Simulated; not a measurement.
# Run report: AlH2ClF2, molecular dynamics (part 1 of 5)

The run: molecular dynamics of AlH2ClF2. Method and program: RKS PBE-D4/def2-SVP.

It belongs to a series of runs on one base structure; here: dynamics from the highest image of the converged band. Figures and captions count atoms from 1; the log counts them from 0 in places.

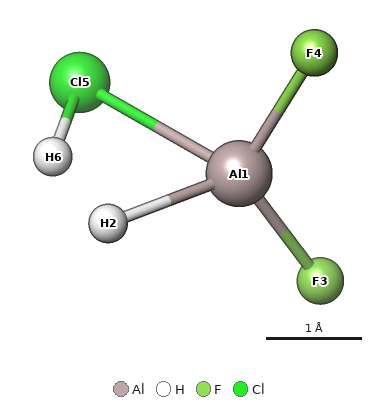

*The input geometry (ball-and-stick view, seen at a tilt; atoms are numbered from 1 in the order of the input). Sticks mark near contacts.*

Key numbers

- outcome: finished
- mean temperature over the second half: 336 K
- trajectory: 200 steps, 100 fs
- ensemble: nve
- temperature in the input: 300.0 K
- time step: 0.5 fs
- potential energy (last step): −24565.3879 eV
- mean-field energy (last step): −24565.2946 eV
- largest force (length of the vector) (last step): 0.956 eV/Å
- hardware: 2 threads of Arm Neoverse V1, 24 GiB of memory available, shared host
- wall time: 3.3 min (CPU time 6.3 min)
- peak memory: 0.13 GiB

Notes

So short a trajectory is not equilibrated.

Input
```yaml
crystal:
  periodic: [false, false, false]
  atoms:
    - { symbol: Al, position_ang: [0.010101, -0.125675, 0.066357] }
    - { symbol: H, position_ang: [0.014177, 0.177339, 1.681109] }
    - { symbol: F, position_ang: [1.44736, 0.131429, -0.743907] }
    - { symbol: F, position_ang: [-1.449966, 0.055914, -0.723352] }
    - { symbol: Cl, position_ang: [0.076109, -2.396473, 0.949836] }
    - { symbol: H, position_ang: [0.05132, -1.223335, 1.737957] }
basis:
  gaussian: { orbitals: def2-SVP }
hamiltonian:
  xc: pbe
  dispersion: d4
md:
  timestep: 0.5
  n_steps: 200
  ensemble: nve
  temperature: 300.0
  initial_velocities: maxwell_boltzmann
  seed: 6609
```

Launch command:
```bash
dft run input.yaml --threads 2 --pin off --max-ram 3072MiB --backend cpu --events-out ev --progress --plain --runs-dir out
```

Output
```
Engine: dft, aarch64-unknown-linux-gnu
Functional definition: PBE
  parameter kappa = 0.804
  parameter beta = 0.06672455060314922
  exchange = pbe_x(kappa = kappa, mu = beta*pi^2/3)
  correlation = pbe_c(beta = beta)
800 factors; their error is unknown
mean field evaluation 1: about -24561.0483 eV, gradient 5.1e1 eV
mean field evaluation 2: about -24540.0004 eV, gradient 1.3e2 eV
mean field evaluation 4: about -24565.3113 eV, gradient 2.8e0 eV
mean field evaluation 8: about -24565.3378 eV, gradient 5.8e-2 eV
mean field evaluation 16: about -24565.2894 eV, gradient 2.8e-5 eV
mean field -24565.28938327 eV, -902.7577338840 hartree, gradient 2.8e-5 eV, S^2 0.000000; 0 other end points of the search recorded, 0 dependent functions left out
the calculation of the forces begins
reference -24565.28942153 eV, -902.7577352900 hartree; 25, 25 occupied and 49, 49 virtual orbitals, 800 factors
md step     0: t =     0.00 fs  T =   300.0 K  F+E_penalty+E_count = -24565.39273353 eV  E_kin = 0.155112 eV  conserved = -24565.23762153 eV  (25 SCF iters)
these checks for a lower state are left out or cut short: starts, cluster_reference, orbital_swaps, neighbouring_geometries, increment
800 factors; their error is unknown
mean field -24565.28788919 eV, -902.7576789777 hartree, gradient 2.0e-5 eV, S^2 0.000000; 0 other end points of the search recorded, 0 dependent functions left out
the calculation of the forces begins
reference -24565.28792748 eV, -902.7576803845 hartree; 25, 25 occupied and 49, 49 virtual orbitals, 800 factors
md step     1: t =     0.50 fs  T =   297.0 K  F+E_penalty+E_count = -24565.39115827 eV  E_kin = 0.153547 eV  conserved = -24565.23761125 eV  (28 SCF iters)
[... from here on the SCF iterations and repeated set-up lines of each step are left out, up to the last step ...]
md step     2: t =     1.00 fs  T =   288.4 K  F+E_penalty+E_count = -24565.38668007 eV  E_kin = 0.149092 eV  conserved = -24565.23758831 eV  (28 SCF iters)
md step     3: t =     1.50 fs  T =   274.8 K  F+E_penalty+E_count = -24565.37965057 eV  E_kin = 0.142095 eV  conserved = -24565.23755595 eV  (28 SCF iters)
md step     4: t =     2.00 fs  T =   257.3 K  F+E_penalty+E_count = -24565.37057319 eV  E_kin = 0.133056 eV  conserved = -24565.23751765 eV  (29 SCF iters)
md step     5: t =     2.50 fs  T =   237.1 K  F+E_penalty+E_count = -24565.36004907 eV  E_kin = 0.122572 eV  conserved = -24565.23747670 eV  (28 SCF iters)
md step     6: t =     3.00 fs  T =   215.2 K  F+E_penalty+E_count = -24565.34872516 eV  E_kin = 0.111289 eV  conserved = -24565.23743598 eV  (28 SCF iters)
md step     7: t =     3.50 fs  T =   193.1 K  F+E_penalty+E_count = -24565.33724792 eV  E_kin = 0.099850 eV  conserved = -24565.23739783 eV  (29 SCF iters)
md step     8: t =     4.00 fs  T =   171.9 K  F+E_penalty+E_count = -24565.32622479 eV  E_kin = 0.088861 eV  conserved = -24565.23736412 eV  (29 SCF iters)
md step     9: t =     4.50 fs  T =   152.5 K  F+E_penalty+E_count = -24565.31619334 eV  E_kin = 0.078857 eV  conserved = -24565.23733632 eV  (29 SCF iters)
md step    10: t =     5.00 fs  T =   135.9 K  F+E_penalty+E_count = -24565.30759763 eV  E_kin = 0.070282 eV  conserved = -24565.23731552 eV  (30 SCF iters)
md step    11: t =     5.50 fs  T =   122.8 K  F+E_penalty+E_count = -24565.30077058 eV  E_kin = 0.063468 eV  conserved = -24565.23730238 eV  (30 SCF iters)
md step    12: t =     6.00 fs  T =   113.4 K  F+E_penalty+E_count = -24565.29592197 eV  E_kin = 0.058625 eV  conserved = -24565.23729742 eV  (30 SCF iters)
md step    13: t =     6.50 fs  T =   108.0 K  F+E_penalty+E_count = -24565.29313023 eV  E_kin = 0.055829 eV  conserved = -24565.23730092 eV  (29 SCF iters)
md step    14: t =     7.00 fs  T =   106.4 K  F+E_penalty+E_count = -24565.29233852 eV  E_kin = 0.055026 eV  conserved = -24565.23731290 eV  (28 SCF iters)
md step    15: t =     7.50 fs  T =   108.4 K  F+E_penalty+E_count = -24565.29335512 eV  E_kin = 0.056022 eV  conserved = -24565.23733309 eV  (28 SCF iters)
md step    16: t =     8.00 fs  T =   113.1 K  F+E_penalty+E_count = -24565.29585916 eV  E_kin = 0.058498 eV  conserved = -24565.23736088 eV  (28 SCF iters)
md step    17: t =     8.50 fs  T =   119.9 K  F+E_penalty+E_count = -24565.29941293 eV  E_kin = 0.062018 eV  conserved = -24565.23739499 eV  (26 SCF iters)
md step    18: t =     9.00 fs  T =   127.7 K  F+E_penalty+E_count = -24565.30348343 eV  E_kin = 0.066050 eV  conserved = -24565.23743358 eV  (28 SCF iters)
md step    19: t =     9.50 fs  T =   135.4 K  F+E_penalty+E_count = -24565.30747413 eV  E_kin = 0.070000 eV  conserved = -24565.23747396 eV  (28 SCF iters)
md step    20: t =    10.00 fs  T =   141.7 K  F+E_penalty+E_count = -24565.31076923 eV  E_kin = 0.073257 eV  conserved = -24565.23751262 eV  (28 SCF iters)
md step    21: t =    10.50 fs  T =   145.5 K  F+E_penalty+E_count = -24565.31279067 eV  E_kin = 0.075245 eV  conserved = -24565.23754532 eV  (28 SCF iters)
md step    22: t =    11.00 fs  T =   146.0 K  F+E_penalty+E_count = -24565.31306550 eV  E_kin = 0.075498 eV  conserved = -24565.23756712 eV  (28 SCF iters)
md step    23: t =    11.50 fs  T =   142.6 K  F+E_penalty+E_count = -24565.31129999 eV  E_kin = 0.073726 eV  conserved = -24565.23757361 eV  (28 SCF iters)
md step    24: t =    12.00 fs  T =   135.2 K  F+E_penalty+E_count = -24565.30744864 eV  E_kin = 0.069888 eV  conserved = -24565.23756108 eV  (28 SCF iters)
md step    25: t =    12.50 fs  T =   124.2 K  F+E_penalty+E_count = -24565.30176647 eV  E_kin = 0.064238 eV  conserved = -24565.23752806 eV  (28 SCF iters)
md step    26: t =    13.00 fs  T =   110.9 K  F+E_penalty+E_count = -24565.29482666 eV  E_kin = 0.057350 eV  conserved = -24565.23747627 eV  (28 SCF iters)
md step    27: t =    13.50 fs  T =    96.9 K  F+E_penalty+E_count = -24565.28748816 eV  E_kin = 0.050077 eV  conserved = -24565.23741141 eV  (28 SCF iters)
md step    28: t =    14.00 fs  T =    84.1 K  F+E_penalty+E_count = -24565.28080427 eV  E_kin = 0.043461 eV  conserved = -24565.23734279 eV  (28 SCF iters)
md step    29: t =    14.50 fs  T =    74.6 K  F+E_penalty+E_count = -24565.27587582 eV  E_kin = 0.038594 eV  conserved = -24565.23728168 eV  (28 SCF iters)
md step    30: t =    15.00 fs  T =    70.5 K  F+E_penalty+E_count = -24565.27367149 eV  E_kin = 0.036432 eV  conserved = -24565.23723996 eV  (28 SCF iters)
md step    31: t =    15.50 fs  T =    72.8 K  F+E_penalty+E_count = -24565.27484737 eV  E_kin = 0.037621 eV  conserved = -24565.23722664 eV  (28 SCF iters)
md step    32: t =    16.00 fs  T =    81.9 K  F+E_penalty+E_count = -24565.27961020 eV  E_kin = 0.042365 eV  conserved = -24565.23724561 eV  (28 SCF iters)
md step    33: t =    16.50 fs  T =    97.4 K  F+E_penalty+E_count = -24565.28765911 eV  E_kin = 0.050364 eV  conserved = -24565.23729462 eV  (28 SCF iters)
md step    34: t =    17.00 fs  T =   117.7 K  F+E_penalty+E_count = -24565.29822179 eV  E_kin = 0.060857 eV  conserved = -24565.23736524 eV  (28 SCF iters)
md step    35: t =    17.50 fs  T =   140.7 K  F+E_penalty+E_count = -24565.31017921 eV  E_kin = 0.072733 eV  conserved = -24565.23744612 eV  (28 SCF iters)
md step    36: t =    18.00 fs  T =   163.9 K  F+E_penalty+E_count = -24565.32224436 eV  E_kin = 0.084719 eV  conserved = -24565.23752500 eV  (25 SCF iters)
md step    37: t =    18.50 fs  T =   184.8 K  F+E_penalty+E_count = -24565.33315573 eV  E_kin = 0.095565 eV  conserved = -24565.23759077 eV  (28 SCF iters)
md step    38: t =    19.00 fs  T =   201.6 K  F+E_penalty+E_count = -24565.34184730 eV  E_kin = 0.104211 eV  conserved = -24565.23763620 eV  (28 SCF iters)
md step    39: t =    19.50 fs  T =   212.6 K  F+E_penalty+E_count = -24565.34756507 eV  E_kin = 0.109907 eV  conserved = -24565.23765796 eV  (28 SCF iters)
md step    40: t =    20.00 fs  T =   217.1 K  F+E_penalty+E_count = -24565.34992253 eV  E_kin = 0.112266 eV  conserved = -24565.23765660 eV  (28 SCF iters)
md step    41: t =    20.50 fs  T =   215.2 K  F+E_penalty+E_count = -24565.34889862 eV  E_kin = 0.111263 eV  conserved = -24565.23763517 eV  (28 SCF iters)
md step    42: t =    21.00 fs  T =   207.3 K  F+E_penalty+E_count = -24565.34479330 eV  E_kin = 0.107195 eV  conserved = -24565.23759842 eV  (28 SCF iters)
md step    43: t =    21.50 fs  T =   194.6 K  F+E_penalty+E_count = -24565.33815665 eV  E_kin = 0.100605 eV  conserved = -24565.23755149 eV  (28 SCF iters)
md step    44: t =    22.00 fs  T =   178.3 K  F+E_penalty+E_count = -24565.32970821 eV  E_kin = 0.092209 eV  conserved = -24565.23749946 eV  (28 SCF iters)
md step    45: t =    22.50 fs  T =   160.2 K  F+E_penalty+E_count = -24565.32025687 eV  E_kin = 0.082810 eV  conserved = -24565.23744680 eV  (28 SCF iters)
md step    46: t =    23.00 fs  T =   141.6 K  F+E_penalty+E_count = -24565.31062919 eV  E_kin = 0.073232 eV  conserved = -24565.23739717 eV  (28 SCF iters)
md step    47: t =    23.50 fs  T =   124.3 K  F+E_penalty+E_count = -24565.30160949 eV  E_kin = 0.064256 eV  conserved = -24565.23735348 eV  (28 SCF iters)
md step    48: t =    24.00 fs  T =   109.4 K  F+E_penalty+E_count = -24565.29389189 eV  E_kin = 0.056574 eV  conserved = -24565.23731791 eV  (28 SCF iters)
md step    49: t =    24.50 fs  T =    98.2 K  F+E_penalty+E_count = -24565.28804377 eV  E_kin = 0.050752 eV  conserved = -24565.23729200 eV  (29 SCF iters)
md step    50: t =    25.00 fs  T =    91.3 K  F+E_penalty+E_count = -24565.28447904 eV  E_kin = 0.047202 eV  conserved = -24565.23727687 eV  (28 SCF iters)
md step    51: t =    25.50 fs  T =    89.3 K  F+E_penalty+E_count = -24565.28343928 eV  E_kin = 0.046166 eV  conserved = -24565.23727326 eV  (22 SCF iters)
md step    52: t =    26.00 fs  T =    92.3 K  F+E_penalty+E_count = -24565.28498181 eV  E_kin = 0.047700 eV  conserved = -24565.23728157 eV  (30 SCF iters)
md step    53: t =    26.50 fs  T =    99.9 K  F+E_penalty+E_count = -24565.28897395 eV  E_kin = 0.051672 eV  conserved = -24565.23730175 eV  (29 SCF iters)
md step    54: t =    27.00 fs  T =   111.7 K  F+E_penalty+E_count = -24565.29509459 eV  E_kin = 0.057761 eV  conserved = -24565.23733336 eV  (26 SCF iters)
md step    55: t =    27.50 fs  T =   126.6 K  F+E_penalty+E_count = -24565.30284385 eV  E_kin = 0.065469 eV  conserved = -24565.23737528 eV  (28 SCF iters)
md step    56: t =    28.00 fs  T =   143.4 K  F+E_penalty+E_count = -24565.31156382 eV  E_kin = 0.074138 eV  conserved = -24565.23742552 eV  (28 SCF iters)
md step    57: t =    28.50 fs  T =   160.5 K  F+E_penalty+E_count = -24565.32047312 eV  E_kin = 0.082992 eV  conserved = -24565.23748108 eV  (28 SCF iters)
md step    58: t =    29.00 fs  T =   176.4 K  F+E_penalty+E_count = -24565.32871796 eV  E_kin = 0.091180 eV  conserved = -24565.23753770 eV  (28 SCF iters)
md step    59: t =    29.50 fs  T =   189.3 K  F+E_penalty+E_count = -24565.33544176 eV  E_kin = 0.097852 eV  conserved = -24565.23758992 eV  (28 SCF iters)
md step    60: t =    30.00 fs  T =   197.7 K  F+E_penalty+E_count = -24565.33987273 eV  E_kin = 0.102242 eV  conserved = -24565.23763118 eV  (28 SCF iters)
md step    61: t =    30.50 fs  T =   200.7 K  F+E_penalty+E_count = -24565.34142574 eV  E_kin = 0.103771 eV  conserved = -24565.23765476 eV  (28 SCF iters)
md step    62: t =    31.00 fs  T =   197.6 K  F+E_penalty+E_count = -24565.33980718 eV  E_kin = 0.102153 eV  conserved = -24565.23765432 eV  (28 SCF iters)
md step    63: t =    31.50 fs  T =   188.5 K  F+E_penalty+E_count = -24565.33510814 eV  E_kin = 0.097482 eV  conserved = -24565.23762572 eV  (28 SCF iters)
md step    64: t =    32.00 fs  T =   174.6 K  F+E_penalty+E_count = -24565.32786185 eV  E_kin = 0.090293 eV  conserved = -24565.23756864 eV  (28 SCF iters)
md step    65: t =    32.50 fs  T =   157.7 K  F+E_penalty+E_count = -24565.31904076 eV  E_kin = 0.081553 eV  conserved = -24565.23748812 eV  (28 SCF iters)
md step    66: t =    33.00 fs  T =   140.4 K  F+E_penalty+E_count = -24565.30997201 eV  E_kin = 0.072577 eV  conserved = -24565.23739474 eV  (28 SCF iters)
md step    67: t =    33.50 fs  T =   125.5 K  F+E_penalty+E_count = -24565.30216638 eV  E_kin = 0.064863 eV  conserved = -24565.23730371 eV  (28 SCF iters)
md step    68: t =    34.00 fs  T =   115.7 K  F+E_penalty+E_count = -24565.29707828 eV  E_kin = 0.059846 eV  conserved = -24565.23723245 eV  (28 SCF iters)
md step    69: t =    34.50 fs  T =   113.4 K  F+E_penalty+E_count = -24565.29583887 eV  E_kin = 0.058643 eV  conserved = -24565.23719587 eV  (28 SCF iters)
md step    70: t =    35.00 fs  T =   119.6 K  F+E_penalty+E_count = -24565.29902709 eV  E_kin = 0.061825 eV  conserved = -24565.23720241 eV  (28 SCF iters)
md step    71: t =    35.50 fs  T =   134.0 K  F+E_penalty+E_count = -24565.30654027 eV  E_kin = 0.069288 eV  conserved = -24565.23725180 eV  (28 SCF iters)
md step    72: t =    36.00 fs  T =   155.2 K  F+E_penalty+E_count = -24565.31760249 eV  E_kin = 0.080268 eV  conserved = -24565.23733421 eV  (28 SCF iters)
md step    73: t =    36.50 fs  T =   180.8 K  F+E_penalty+E_count = -24565.33091319 eV  E_kin = 0.093480 eV  conserved = -24565.23743361 eV  (25 SCF iters)
md step    74: t =    37.00 fs  T =   207.6 K  F+E_penalty+E_count = -24565.34489282 eV  E_kin = 0.107361 eV  conserved = -24565.23753207 eV  (28 SCF iters)
md step    75: t =    37.50 fs  T =   232.8 K  F+E_penalty+E_count = -24565.35796075 eV  E_kin = 0.120347 eV  conserved = -24565.23761360 eV  (28 SCF iters)
md step    76: t =    38.00 fs  T =   253.6 K  F+E_penalty+E_count = -24565.36878158 eV  E_kin = 0.131113 eV  conserved = -24565.23766840 eV  (28 SCF iters)
md step    77: t =    38.50 fs  T =   268.3 K  F+E_penalty+E_count = -24565.37642990 eV  E_kin = 0.138738 eV  conserved = -24565.23769194 eV  (28 SCF iters)
md step    78: t =    39.00 fs  T =   276.1 K  F+E_penalty+E_count = -24565.38046325 eV  E_kin = 0.142778 eV  conserved = -24565.23768574 eV  (28 SCF iters)
md step    79: t =    39.50 fs  T =   277.1 K  F+E_penalty+E_count = -24565.38090698 eV  E_kin = 0.143252 eV  conserved = -24565.23765505 eV  (28 SCF iters)
md step    80: t =    40.00 fs  T =   271.9 K  F+E_penalty+E_count = -24565.37817879 eV  E_kin = 0.140572 eV  conserved = -24565.23760708 eV  (28 SCF iters)
md step    81: t =    40.50 fs  T =   261.9 K  F+E_penalty+E_count = -24565.37298064 eV  E_kin = 0.135431 eV  conserved = -24565.23754928 eV  (28 SCF iters)
md step    82: t =    41.00 fs  T =   248.9 K  F+E_penalty+E_count = -24565.36618335 eV  E_kin = 0.128695 eV  conserved = -24565.23748830 eV  (28 SCF iters)
md step    83: t =    41.50 fs  T =   234.6 K  F+E_penalty+E_count = -24565.35872049 eV  E_kin = 0.121291 eV  conserved = -24565.23742961 eV  (28 SCF iters)
md step    84: t =    42.00 fs  T =   220.7 K  F+E_penalty+E_count = -24565.35150003 eV  E_kin = 0.114123 eV  conserved = -24565.23737734 eV  (28 SCF iters)
md step    85: t =    42.50 fs  T =   208.9 K  F+E_penalty+E_count = -24565.34533678 eV  E_kin = 0.108002 eV  conserved = -24565.23733429 eV  (27 SCF iters)
md step    86: t =    43.00 fs  T =   200.4 K  F+E_penalty+E_count = -24565.34090449 eV  E_kin = 0.103602 eV  conserved = -24565.23730225 eV  (27 SCF iters)
md step    87: t =    43.50 fs  T =   196.2 K  F+E_penalty+E_count = -24565.33870461 eV  E_kin = 0.101422 eV  conserved = -24565.23728221 eV  (27 SCF iters)
md step    88: t =    44.00 fs  T =   196.8 K  F+E_penalty+E_count = -24565.33904847 eV  E_kin = 0.101774 eV  conserved = -24565.23727456 eV  (27 SCF iters)
md step    89: t =    44.50 fs  T =   202.6 K  F+E_penalty+E_count = -24565.34204959 eV  E_kin = 0.104770 eV  conserved = -24565.23727934 eV  (27 SCF iters)
md step    90: t =    45.00 fs  T =   213.4 K  F+E_penalty+E_count = -24565.34762361 eV  E_kin = 0.110327 eV  conserved = -24565.23729613 eV  (27 SCF iters)
md step    91: t =    45.50 fs  T =   228.6 K  F+E_penalty+E_count = -24565.35549463 eV  E_kin = 0.118170 eV  conserved = -24565.23732438 eV  (27 SCF iters)
md step    92: t =    46.00 fs  T =   247.3 K  F+E_penalty+E_count = -24565.36520635 eV  E_kin = 0.127843 eV  conserved = -24565.23736322 eV  (25 SCF iters)
md step    93: t =    46.50 fs  T =   268.3 K  F+E_penalty+E_count = -24565.37613857 eV  E_kin = 0.138727 eV  conserved = -24565.23741143 eV  (27 SCF iters)
md step    94: t =    47.00 fs  T =   290.2 K  F+E_penalty+E_count = -24565.38753039 eV  E_kin = 0.150063 eV  conserved = -24565.23746745 eV  (26 SCF iters)
md step    95: t =    47.50 fs  T =   311.4 K  F+E_penalty+E_count = -24565.39851144 eV  E_kin = 0.160983 eV  conserved = -24565.23752835 eV  (26 SCF iters)
md step    96: t =    48.00 fs  T =   329.9 K  F+E_penalty+E_count = -24565.40814868 eV  E_kin = 0.170558 eV  conserved = -24565.23759034 eV  (27 SCF iters)
md step    97: t =    48.50 fs  T =   344.0 K  F+E_penalty+E_count = -24565.41551182 eV  E_kin = 0.177864 eV  conserved = -24565.23764788 eV  (28 SCF iters)
md step    98: t =    49.00 fs  T =   352.1 K  F+E_penalty+E_count = -24565.41976500 eV  E_kin = 0.182072 eV  conserved = -24565.23769327 eV  (28 SCF iters)
md step    99: t =    49.50 fs  T =   353.1 K  F+E_penalty+E_count = -24565.42028704 eV  E_kin = 0.182570 eV  conserved = -24565.23771735 eV  (28 SCF iters)
md step   100: t =    50.00 fs  T =   346.4 K  F+E_penalty+E_count = -24565.41681108 eV  E_kin = 0.179100 eV  conserved = -24565.23771090 eV  (28 SCF iters)
md step   101: t =    50.50 fs  T =   332.5 K  F+E_penalty+E_count = -24565.40956043 eV  E_kin = 0.171893 eV  conserved = -24565.23766745 eV  (28 SCF iters)
md step   102: t =    51.00 fs  T =   312.8 K  F+E_penalty+E_count = -24565.39933892 eV  E_kin = 0.161753 eV  conserved = -24565.23758617 eV  (28 SCF iters)
md step   103: t =    51.50 fs  T =   290.2 K  F+E_penalty+E_count = -24565.38752792 eV  E_kin = 0.150053 eV  conserved = -24565.23747537 eV  (28 SCF iters)
md step   104: t =    52.00 fs  T =   268.1 K  F+E_penalty+E_count = -24565.37594712 eV  E_kin = 0.138595 eV  conserved = -24565.23735203 eV  (28 SCF iters)
md step   105: t =    52.50 fs  T =   250.1 K  F+E_penalty+E_count = -24565.36657749 eV  E_kin = 0.129336 eV  conserved = -24565.23724175 eV  (28 SCF iters)
md step   106: t =    53.00 fs  T =   239.8 K  F+E_penalty+E_count = -24565.36117885 eV  E_kin = 0.124010 eV  conserved = -24565.23716904 eV  (28 SCF iters)
md step   107: t =    53.50 fs  T =   239.4 K  F+E_penalty+E_count = -24565.36090819 eV  E_kin = 0.123756 eV  conserved = -24565.23715189 eV  (27 SCF iters)
md step   108: t =    54.00 fs  T =   249.2 K  F+E_penalty+E_count = -24565.36604525 eV  E_kin = 0.128850 eV  conserved = -24565.23719506 eV  (28 SCF iters)
md step   109: t =    54.50 fs  T =   268.1 K  F+E_penalty+E_count = -24565.37591950 eV  E_kin = 0.138631 eV  conserved = -24565.23728843 eV  (28 SCF iters)
md step   110: t =    55.00 fs  T =   293.3 K  F+E_penalty+E_count = -24565.38906344 eV  E_kin = 0.151652 eV  conserved = -24565.23741121 eV  (28 SCF iters)
md step   111: t =    55.50 fs  T =   321.1 K  F+E_penalty+E_count = -24565.40353668 eV  E_kin = 0.166000 eV  conserved = -24565.23753627 eV  (25 SCF iters)
md step   112: t =    56.00 fs  T =   347.5 K  F+E_penalty+E_count = -24565.41732701 eV  E_kin = 0.179686 eV  conserved = -24565.23764132 eV  (28 SCF iters)
```
